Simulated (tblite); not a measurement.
Geometry relaxation, with input and output: C₅H₄F₄O₂ (part 1 of 2)

C₅H₄F₄O₂, SMILES FC(F)OC1(OC(F)F)C=C1, computed with GFN2-xTB geometry optimisation, gas phase (tblite 0.8.0).

It belongs to a series of runs on one base structure; here: constitutional isomer.

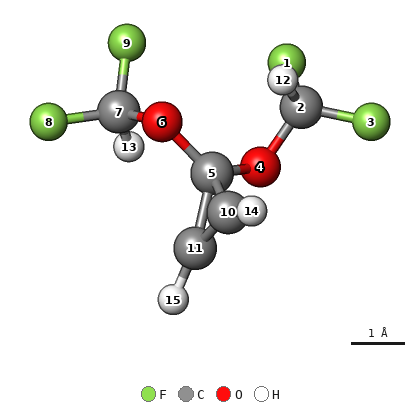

Fig. 1: The structure as given in the input (ball-and-stick view, seen at a tilt; atoms are numbered from 1 in the order of the input). Bond lengths as drawn: C–C 1.32 to 1.50 Å, C–F 1.37 to 1.41 Å, C–H 1.09 to 1.12 Å and C–O 1.37 to 1.39 Å.

### The input
```
{"job": {"kind": "relax", "xc": "GFN2-xTB", "basis": "xTB"}, "charge": 0, "multiplicity": 1}
F      2.695200    -0.387100     0.302900
C      1.890900     0.490400    -0.399200
F      2.587100     1.563800    -0.885600
O      0.803300     0.861100     0.379800
C     -0.402900     0.406000    -0.106400
O     -0.624000    -0.951900    -0.277500
C     -0.532400    -1.675800     0.880300
F     -1.696400    -2.371700     1.176700
F      0.516100    -2.605000     0.755700
C     -1.232000     1.227700    -1.020900
C     -1.538100     1.310100     0.265600
H      1.460800    -0.098800    -1.241600
H     -0.305900    -1.077900     1.805200
H     -1.422300     1.535100    -2.051000
H     -2.203800     1.782000     1.001600
```

The first line tells a small driver script what to run in tblite; the rest is the geometry in Å.

Run on 1 CPU thread, shared host.

Launched with:
```bash
OMP_NUM_THREADS=1 python <driver script> task.json out
```

### Output
```
step      E/eV     max force
  0   -1080.59070    2.171
  1   -1080.89301    0.989
  2   -1081.01630    0.905
  3   -1081.05070    1.397
  4   -1081.09924    0.493
  5   -1081.11822    0.223
  6   -1081.12327    0.176
  7   -1081.13057    0.164
  8   -1081.13388    0.147
  9   -1081.13707    0.136
 10   -1081.13878    0.093
 11   -1081.14005    0.083
 12   -1081.14117    0.092
 13   -1081.14241    0.083
 14   -1081.14362    0.089
 15   -1081.14482    0.091
 16   -1081.14599    0.090
 17   -1081.14695    0.070
 18   -1081.14758    0.054
 19   -1081.14804    0.052
 20   -1081.14854    0.070
 21   -1081.14911    0.077
 22   -1081.14969    0.060
 23   -1081.15027    0.064
 24   -1081.15095    0.072
 25   -1081.15186    0.098
 26   -1081.15289    0.099
 27   -1081.15372    0.076
 28   -1081.15424    0.051
 29   -1081.15463    0.058
 30   -1081.15500    0.057
 31   -1081.15531    0.043
 32   -1081.15558    0.043
 33   -1081.15591    0.049
 34   -1081.15642    0.070
 35   -1081.15728    0.095
 36   -1081.15862    0.113
 37   -1081.16053    0.131
 38   -1081.16301    0.160
 39   -1081.16613    0.149
 40   -1081.16930    0.141
 41   -1081.17169    0.144
 42   -1081.17385    0.108
 43   -1081.16304    0.536
 44   -1081.17717    0.111
 45   -1081.17901    0.105
 46   -1081.17635    0.515
 47   -1081.18495    0.079
 48   -1081.18751    0.064
 49   -1081.17662    0.601
 50   -1081.19036    0.061
 51   -1081.19198    0.061
 52   -1081.18787    0.464
 53   -1081.19469    0.059
 54   -1081.19586    0.067
 55   -1081.19697    0.250
 56   -1081.19852    0.100
 57   -1081.19949    0.077
 58   -1081.20312    0.091
 59   -1081.20488    0.069
 60   -1081.20622    0.069
 61   -1081.20597    0.180
 62   -1081.20757    0.076
 63   -1081.20819    0.071
 64   -1081.20995    0.048
 65   -1081.21024    0.043
 66   -1081.21066    0.028
 67   -1081.21081    0.022
 68   -1081.21091    0.020
 69   -1081.21097    0.017
 70   -1081.21101    0.015
 71   -1081.21105    0.017
 72   -1081.21109    0.017
 73   -1081.21114    0.017
 74   -1081.21119    0.015
 75   -1081.21123    0.016
 76   -1081.21127    0.015
 77   -1081.21130    0.016
 78   -1081.21134    0.013
 79   -1081.21136    0.014
 80   -1081.21138    0.011
 81   -1081.21141    0.010
 82   -1081.21143    0.010
 83   -1081.21145    0.010
```

### Trajectory as extended XYZ (Å, eV, eV/Å), 32 of the 84 frames kept, from step=0 to step=83
```
15
Properties=species:S:1:pos:R:3:forces:R:3 step=0 energy=-1080.59070
F     2.6952   -0.3871    0.3029   -0.3310   1.4430  -0.6220
C     1.8909    0.4904   -0.3992   -0.4870  -0.7500  -0.1820
F     2.5871    1.5638   -0.8856   -0.4170  -1.1800   0.9180
O     0.8033    0.8611    0.3798    1.6570  -0.3810  -0.1490
C    -0.4029    0.4060   -0.1064   -1.7360   1.2960  -0.1370
O    -0.6240   -0.9519   -0.2775    0.4880  -0.9770   1.3140
C    -0.5324   -1.6758    0.8803    0.4560  -1.0290   0.6270
F    -1.6964   -2.3717    1.1767    1.3710   0.5420  -0.7160
F     0.5161   -2.6050    0.7557   -1.6050   0.8760   0.1410
C    -1.2320    1.2277   -1.0209   -0.3340   0.8650   0.0440
C    -1.5381    1.3101    0.2656   -0.7810   0.3120  -0.6900
H     1.4608   -0.0988   -1.2416    0.7010   0.1930  -0.2000
H    -0.3059   -1.0779    1.8052   -0.0510  -0.2180  -0.6380
H    -1.4223    1.5351   -2.0510    0.2610  -0.2810   0.8920
H    -2.2038    1.7820    1.0016    0.8080  -0.7120  -0.6000
15
Properties=species:S:1:pos:R:3:forces:R:3 step=3 energy=-1081.05070
F     2.6962   -0.3284    0.2817    0.3330   0.0200   0.1130
C     1.8657    0.4570   -0.4118   -0.1930  -0.0840  -0.0770
F     2.5742    1.5145   -0.8441    0.0470   0.0060   0.1340
O     0.8302    0.8407    0.3732   -0.5190  -0.1280   0.0180
C    -0.4490    0.4393   -0.0973    0.2470  -0.1820   0.2030
O    -0.6010   -0.9594   -0.2291    0.0860   0.4170  -0.0010
C    -0.5107   -1.6948    0.9114   -0.0230   0.3690  -0.0790
F    -1.6499   -2.3620    1.1453   -0.1590  -0.2170  -0.1180
F     0.4602   -2.5908    0.7631    0.2170  -0.5210   0.0630
C    -1.2452    1.2672   -1.0158    0.2830   0.1540  -1.3590
C    -1.5741    1.3242    0.2316   -0.6410   0.2350   1.1610
H     1.4927   -0.1005   -1.2695    0.1550  -0.2890  -0.5770
H    -0.3037   -1.0822    1.7881    0.1810   0.2230   0.4500
H    -1.4121    1.5288   -2.0292    0.0660   0.0830  -0.0980
H    -2.1779    1.7544    0.9884   -0.0790  -0.0860   0.1660
15
Properties=species:S:1:pos:R:3:forces:R:3 step=5 energy=-1081.11822
F     2.7129   -0.3119    0.2818   -0.0570  -0.0960   0.0330
C     1.8503    0.4427   -0.4194    0.1000  -0.0620  -0.0410
F     2.5722    1.5026   -0.8261   -0.1160   0.1560  -0.0280
O     0.8119    0.8282    0.3721    0.1490  -0.0410  -0.0350
C    -0.4593    0.4490   -0.0879   -0.0410   0.0640  -0.0690
O    -0.5908   -0.9412   -0.2172   -0.0650  -0.1310  -0.0840
C    -0.5047   -1.6829    0.9167    0.0640  -0.0560   0.0770
F    -1.6452   -2.3698    1.1301   -0.0210   0.0730  -0.0530
F     0.4550   -2.6127    0.7691   -0.0130   0.0200   0.0710
C    -1.2389    1.2805   -1.0277   -0.0610   0.0310   0.0120
C    -1.5944    1.3292    0.2318   -0.0690   0.0920  -0.0250
H     1.5105   -0.1164   -1.3073    0.1490  -0.0740  -0.0450
H    -0.2932   -1.0723    1.8078    0.0810  -0.0650   0.1510
H    -1.4075    1.5353   -2.0414    0.0680   0.1020  -0.1050
H    -2.1833    1.7476    1.0033   -0.1710  -0.0120   0.1430
15
Properties=species:S:1:pos:R:3:forces:R:3 step=8 energy=-1081.13388
F     2.7133   -0.3166    0.2841   -0.0060  -0.0270  -0.0330
C     1.8554    0.4337   -0.4269    0.0080   0.0360  -0.0140
F     2.5590    1.5129   -0.8233   -0.0400   0.0080  -0.0300
O     0.8160    0.8179    0.3655   -0.0720  -0.0420  -0.0840
C    -0.4662    0.4553   -0.0918   -0.0330  -0.0290  -0.0400
O    -0.5928   -0.9436   -0.2163   -0.0040   0.0620   0.0910
C    -0.4985   -1.6821    0.9245   -0.0390   0.0340  -0.0050
F    -1.6456   -2.3638    1.1214   -0.0200   0.0590   0.0610
F     0.4534   -2.6179    0.7791    0.0280   0.0380   0.0330
C    -1.2454    1.2900   -1.0308   -0.0660   0.0220   0.0610
C    -1.6067    1.3401    0.2301    0.0760  -0.0190  -0.0100
H     1.5339   -0.1289   -1.3227    0.1130  -0.0050   0.0530
H    -0.2818   -1.0786    1.8267    0.0040  -0.1120  -0.0570
H    -1.3975    1.5484   -2.0519    0.0570   0.0640   0.0930
H    -2.2008    1.7412    1.0180   -0.0070  -0.0880  -0.1170
15
Properties=species:S:1:pos:R:3:forces:R:3 step=11 energy=-1081.14005
F     2.7126   -0.3210    0.2820    0.0310   0.0730  -0.0060
C     1.8583    0.4331   -0.4309   -0.0320  -0.0060  -0.0040
F     2.5498    1.5199   -0.8260    0.0300  -0.0250   0.0070
O     0.8129    0.8114    0.3551    0.0030   0.0400   0.0150
C    -0.4708    0.4547   -0.0978    0.0270  -0.0300   0.0140
O    -0.5965   -0.9419   -0.2111   -0.0340  -0.0390  -0.0410
C    -0.4995   -1.6802    0.9275   -0.0150  -0.0080   0.0070
F    -1.6496   -2.3551    1.1255   -0.0220  -0.0100   0.0580
F     0.4553   -2.6152    0.7860   -0.0230   0.0040  -0.0330
C    -1.2529    1.2946   -1.0292    0.0520  -0.0260  -0.0210
C    -1.6048    1.3423    0.2321    0.0040  -0.0440   0.0250
H     1.5558   -0.1359   -1.3250    0.0130  -0.0230  -0.0500
H    -0.2760   -1.0914    1.8320   -0.0020   0.0420   0.0300
H    -1.3873    1.5631   -2.0477    0.0040   0.0810   0.0170
H    -2.2116    1.7296    1.0132   -0.0370  -0.0290  -0.0190
15
Properties=species:S:1:pos:R:3:forces:R:3 step=13 energy=-1081.14241
F     2.7155   -0.3155    0.2800    0.0120   0.0400   0.0360
C     1.8562    0.4330   -0.4329    0.0540  -0.0090  -0.0300
F     2.5491    1.5194   -0.8266    0.0130   0.0150  -0.0140
O     0.8103    0.8118    0.3514    0.0810  -0.0110   0.0140
C    -0.4710    0.4515   -0.0991    0.0110  -0.0170  -0.0010
O    -0.6006   -0.9433   -0.2107   -0.0190  -0.0770  -0.0250
C    -0.5020   -1.6795    0.9291   -0.0030  -0.0210   0.0330
F    -1.6531   -2.3523    1.1334    0.0130  -0.0090   0.0340
F     0.4540   -2.6135    0.7857   -0.0500  -0.0140  -0.0330
C    -1.2516    1.2942   -1.0284    0.0330  -0.0060   0.0200
C    -1.6022    1.3382    0.2339   -0.0470  -0.0140  -0.0570
H     1.5663   -0.1404   -1.3296   -0.0400   0.0050  -0.0120
H    -0.2744   -1.0936    1.8350   -0.0090   0.0620   0.0050
H    -1.3826    1.5768   -2.0428    0.0020   0.0660  -0.0110
H    -2.2184    1.7212    1.0075   -0.0490  -0.0100   0.0430
15
Properties=species:S:1:pos:R:3:forces:R:3 step=16 energy=-1081.14599
F     2.7231   -0.3028    0.2821    0.0290  -0.0260   0.0220
C     1.8605    0.4321   -0.4397    0.0460   0.0120   0.0110
F     2.5497    1.5217   -0.8310   -0.0050   0.0320  -0.0550
O     0.8136    0.8078    0.3457   -0.0200  -0.0860  -0.0170
C    -0.4702    0.4440   -0.1014   -0.0230   0.0180  -0.0190
O    -0.6085   -0.9517   -0.2113    0.0210   0.0450   0.0410
C    -0.5067   -1.6800    0.9351    0.0020   0.0090  -0.0100
F    -1.6572   -2.3492    1.1515    0.0120  -0.0050   0.0270
F     0.4458   -2.6146    0.7820   -0.0220  -0.0540   0.0260
C    -1.2459    1.2944   -1.0279   -0.0230   0.0390  -0.0070
C    -1.6054    1.3298    0.2321   -0.0250  -0.0070  -0.0110
H     1.5779   -0.1464   -1.3377   -0.0330   0.0340   0.0510
H    -0.2729   -1.0891    1.8388   -0.0040   0.0250  -0.0640
H    -1.3737    1.6073   -2.0351    0.0240   0.0040   0.0120
H    -2.2346    1.7046    1.0025    0.0200  -0.0410  -0.0060
15
Properties=species:S:1:pos:R:3:forces:R:3 step=19 energy=-1081.14804
F     2.7306   -0.2974    0.2850    0.0240   0.0190  -0.0340
C     1.8671    0.4326   -0.4417   -0.0390  -0.0020   0.0300
F     2.5490    1.5259   -0.8392   -0.0320  -0.0180  -0.0020
O     0.8150    0.7982    0.3429   -0.0140   0.0190   0.0460
C    -0.4714    0.4417   -0.1049    0.0100   0.0020  -0.0080
O    -0.6118   -0.9540   -0.2099   -0.0110  -0.0100  -0.0430
C    -0.5088   -1.6803    0.9373    0.0010   0.0010  -0.0210
F    -1.6583   -2.3476    1.1646   -0.0090   0.0210   0.0040
F     0.4380   -2.6209    0.7829   -0.0110  -0.0170   0.0330
C    -1.2447    1.2982   -1.0282   -0.0050   0.0080  -0.0100
C    -1.6094    1.3242    0.2299    0.0260   0.0020   0.0210
H     1.5804   -0.1462   -1.3366    0.0090  -0.0080   0.0120
H    -0.2720   -1.0827    1.8344    0.0270   0.0130  -0.0190
H    -1.3662    1.6251   -2.0309    0.0180  -0.0050  -0.0220
H    -2.2420    1.6911    1.0003    0.0080  -0.0270   0.0130
15
Properties=species:S:1:pos:R:3:forces:R:3 step=21 energy=-1081.14911
F     2.7372   -0.2932    0.2832   -0.0010   0.0330  -0.0170
C     1.8671    0.4329   -0.4397   -0.0190  -0.0090  -0.0030
F     2.5451    1.5267   -0.8442   -0.0470  -0.0020   0.0280
O     0.8136    0.7937    0.3455    0.0300   0.0320   0.0370
C    -0.4717    0.4411   -0.1079    0.0140  -0.0220   0.0050
O    -0.6140   -0.9551   -0.2124   -0.0020  -0.0570  -0.0510
C    -0.5098   -1.6799    0.9361   -0.0040  -0.0030   0.0000
F    -1.6597   -2.3446    1.1720   -0.0140   0.0440  -0.0160
F     0.4327   -2.6264    0.7872   -0.0130   0.0210   0.0010
C    -1.2451    1.3016   -1.0286    0.0340  -0.0180   0.0170
C    -1.6088    1.3214    0.2301    0.0090   0.0140  -0.0220
H     1.5823   -0.1464   -1.3340   -0.0110  -0.0340  -0.0020
H    -0.2688   -1.0782    1.8289    0.0300   0.0130  -0.0030
H    -1.3600    1.6337   -2.0305    0.0060  -0.0070  -0.0150
H    -2.2446    1.6807    1.0000   -0.0120  -0.0060   0.0420
15
Properties=species:S:1:pos:R:3:forces:R:3 step=24 energy=-1081.15095
F     2.7492   -0.2815    0.2788   -0.0110   0.0010   0.0290
C     1.8649    0.4324   -0.4369    0.0160   0.0000  -0.0270
F     2.5315    1.5293   -0.8498   -0.0370   0.0540   0.0060
O     0.8132    0.7874    0.3534   -0.0140  -0.0570  -0.0410
C    -0.4707    0.4365   -0.1116   -0.0100  -0.0150   0.0210
O    -0.6163   -0.9620   -0.2218    0.0470   0.0280   0.0330
C    -0.5121   -1.6787    0.9336    0.0010   0.0180   0.0010
F    -1.6648   -2.3325    1.1829   -0.0300   0.0530  -0.0170
F     0.4220   -2.6339    0.7941    0.0060   0.0160  -0.0350
C    -1.2399    1.3054   -1.0289    0.0410  -0.0120   0.0100
C    -1.6076    1.3177    0.2291   -0.0150  -0.0250  -0.0050
H     1.5827   -0.1520   -1.3291   -0.0360  -0.0330   0.0120
H    -0.2592   -1.0680    1.8178    0.0050   0.0010  -0.0120
H    -1.3480    1.6469   -2.0301    0.0090  -0.0250   0.0410
H    -2.2491    1.6609    1.0040    0.0260  -0.0030  -0.0170
15
Properties=species:S:1:pos:R:3:forces:R:3 step=27 energy=-1081.15372
F     2.7646   -0.2625    0.2762    0.0010   0.0080   0.0140
C     1.8628    0.4311   -0.4368   -0.0050   0.0040   0.0090
F     2.5021    1.5421   -0.8562   -0.0180   0.0050  -0.0380
O     0.8121    0.7701    0.3612   -0.0160  -0.0390   0.0120
C    -0.4696    0.4269   -0.1136    0.0180   0.0190  -0.0050
O    -0.6121   -0.9703   -0.2333    0.0170   0.0480   0.0240
C    -0.5148   -1.6741    0.9300    0.0180   0.0130  -0.0040
F    -1.6780   -2.3025    1.1948   -0.0020   0.0280  -0.0040
F     0.4061   -2.6417    0.7983   -0.0140  -0.0370  -0.0340
C    -1.2251    1.3082   -1.0267   -0.0420   0.0040  -0.0020
C    -1.6073    1.3075    0.2269    0.0060  -0.0650   0.0390
H     1.5773   -0.1670   -1.3196    0.0170   0.0120   0.0000
H    -0.2430   -1.0523    1.8000   -0.0200  -0.0080   0.0290
H    -1.3281    1.6612   -2.0237    0.0160  -0.0140   0.0110
H    -2.2514    1.6314    1.0084    0.0230   0.0220  -0.0510
15
Properties=species:S:1:pos:R:3:forces:R:3 step=29 energy=-1081.15463
F     2.7692   -0.2558    0.2764    0.0090   0.0260  -0.0020
C     1.8623    0.4309   -0.4368   -0.0050  -0.0010   0.0130
F     2.4915    1.5467   -0.8606   -0.0170  -0.0220  -0.0270
O     0.8114    0.7621    0.3636    0.0290   0.0250   0.0440
C    -0.4684    0.4248   -0.1148    0.0220   0.0040  -0.0080
O    -0.6098   -0.9705   -0.2349   -0.0020  -0.0240  -0.0220
C    -0.5147   -1.6719    0.9292    0.0080  -0.0040   0.0030
F    -1.6824   -2.2909    1.1985    0.0080   0.0150  -0.0060
F     0.4001   -2.6458    0.7970   -0.0340  -0.0230  -0.0210
C    -1.2230    1.3090   -1.0253   -0.0240  -0.0150   0.0110
C    -1.6069    1.3002    0.2278    0.0010  -0.0120  -0.0010
H     1.5778   -0.1713   -1.3170    0.0250   0.0140  -0.0080
H    -0.2391   -1.0488    1.7968   -0.0040  -0.0160   0.0340
H    -1.3206    1.6659   -2.0204    0.0030  -0.0030  -0.0160
H    -2.2517    1.6234    1.0063   -0.0200   0.0360   0.0060
15
Properties=species:S:1:pos:R:3:forces:R:3 step=32 energy=-1081.15558
F     2.7763   -0.2454    0.2766    0.0270   0.0190  -0.0010
C     1.8614    0.4307   -0.4351    0.0140   0.0090  -0.0010
F     2.4785    1.5493   -0.8688    0.0050   0.0060  -0.0170
O     0.8129    0.7564    0.3705   -0.0020   0.0200  -0.0200
C    -0.4652    0.4228   -0.1158   -0.0190  -0.0060   0.0220
O    -0.6063   -0.9725   -0.2386    0.0190  -0.0030   0.0090
C    -0.5140   -1.6701    0.9282   -0.0160  -0.0170  -0.0020
F    -1.6867   -2.2771    1.2016   -0.0210  -0.0050   0.0030
F     0.3894   -2.6536    0.7933   -0.0180  -0.0140   0.0030
C    -1.2225    1.3081   -1.0236    0.0250  -0.0110  -0.0010
C    -1.6072    1.2922    0.2292   -0.0120   0.0390  -0.0130
H     1.5805   -0.1743   -1.3148    0.0020  -0.0030   0.0160
H    -0.2350   -1.0473    1.7966    0.0180  -0.0370  -0.0130
H    -1.3127    1.6694   -2.0185   -0.0100  -0.0110   0.0070
H    -2.2538    1.6193    1.0050   -0.0130   0.0130   0.0070
15
Properties=species:S:1:pos:R:3:forces:R:3 step=35 energy=-1081.15728
F     2.7979   -0.2177    0.2759   -0.0020   0.0320   0.0040
C     1.8622    0.4330   -0.4317    0.0080   0.0360  -0.0260
F     2.4526    1.5567   -0.8893    0.0360   0.0450   0.0010
O     0.8158    0.7509    0.3808   -0.0330  -0.0180  -0.0560
C    -0.4629    0.4175   -0.1118   -0.0020   0.0300   0.0220
O    -0.5946   -0.9779   -0.2447   -0.0160   0.0650   0.0680
C    -0.5166   -1.6716    0.9253   -0.0120  -0.0340  -0.0010
F    -1.7017   -2.2497    1.2079   -0.0420  -0.0170  -0.0020
F     0.3627   -2.6742    0.7876    0.0090  -0.0600   0.0180
C    -1.2147    1.3040   -1.0207   -0.0070   0.0430  -0.0220
C    -1.6102    1.2865    0.2289    0.0260  -0.0060   0.0370
H     1.5853   -0.1823   -1.3050   -0.0220  -0.0430   0.0350
H    -0.2206   -1.0535    1.7915    0.0230  -0.0300  -0.0260
H    -1.2990    1.6725   -2.0138   -0.0050  -0.0210   0.0100
H    -2.2607    1.6138    1.0048    0.0390  -0.0230  -0.0620
15
Properties=species:S:1:pos:R:3:forces:R:3 step=37 energy=-1081.16053
F     2.8394   -0.1588    0.2751   -0.0920   0.0880  -0.0060
C     1.8666    0.4425   -0.4282    0.0030   0.0520  -0.0580
F     2.4089    1.5735   -0.9310    0.0290   0.0300   0.0500
O     0.8210    0.7439    0.3933    0.0290   0.0070  -0.0120
C    -0.4593    0.4114   -0.1006    0.0760   0.0500  -0.0340
O    -0.5734   -0.9831   -0.2470   -0.1100   0.0270   0.0650
C    -0.5236   -1.6809    0.9214    0.0020  -0.0450   0.0250
F    -1.7347   -2.2006    1.2185    0.0210  -0.0130  -0.0350
F     0.3092   -2.7207    0.7759   -0.0410  -0.0670   0.0160
C    -1.2020    1.2981   -1.0146   -0.0390   0.0690  -0.0020
C    -1.6133    1.2781    0.2296    0.0910  -0.0500   0.0450
H     1.5967   -0.2008   -1.2828   -0.0340  -0.0770   0.0350
H    -0.1910   -1.0770    1.7831    0.0220  -0.0180   0.0110
H    -1.2758    1.6751   -2.0038   -0.0050  -0.0140  -0.0510
H    -2.2731    1.6072    0.9968    0.0470  -0.0400  -0.0490
15
Properties=species:S:1:pos:R:3:forces:R:3 step=40 energy=-1081.16930
F     2.8927   -0.0487    0.2743   -0.0770   0.0570   0.0230
C     1.8758    0.4687   -0.4315   -0.0150  -0.0070  -0.0040
F     2.3536    1.6011   -0.9950   -0.0460  -0.0140   0.0180
O     0.8350    0.7480    0.4056    0.0700   0.0450   0.0370
C    -0.4443    0.4105   -0.0816    0.0670  -0.0180  -0.0820
O    -0.5518   -0.9855   -0.2345   -0.0670  -0.0760  -0.0650
C    -0.5373   -1.7072    0.9204    0.0020   0.0480   0.0260
F    -1.7846   -2.1336    1.2262    0.0960  -0.0240  -0.0030
F     0.2136   -2.8063    0.7535   -0.1270   0.0490  -0.0380
C    -1.1876    1.2925   -1.0049    0.0420  -0.0160   0.0120
C    -1.6051    1.2682    0.2364    0.0630   0.0260  -0.0480
H     1.6155   -0.2363   -1.2406    0.0040   0.0120   0.0000
H    -0.1430   -1.1381    1.7786   -0.0080  -0.0270   0.0880
H    -1.2494    1.6668   -1.9950   -0.0140  -0.0100  -0.0740
H    -2.2875    1.6080    0.9739    0.0100  -0.0470   0.1090
```

Run time: the GFN2-xTB geometry optimisation behind this (15 atoms in its input) took 0.44 s (wall time) on one thread of Arm Neoverse V2, with a peak memory of 0.18 GiB. The machine was shared with other jobs, which can slow a run.
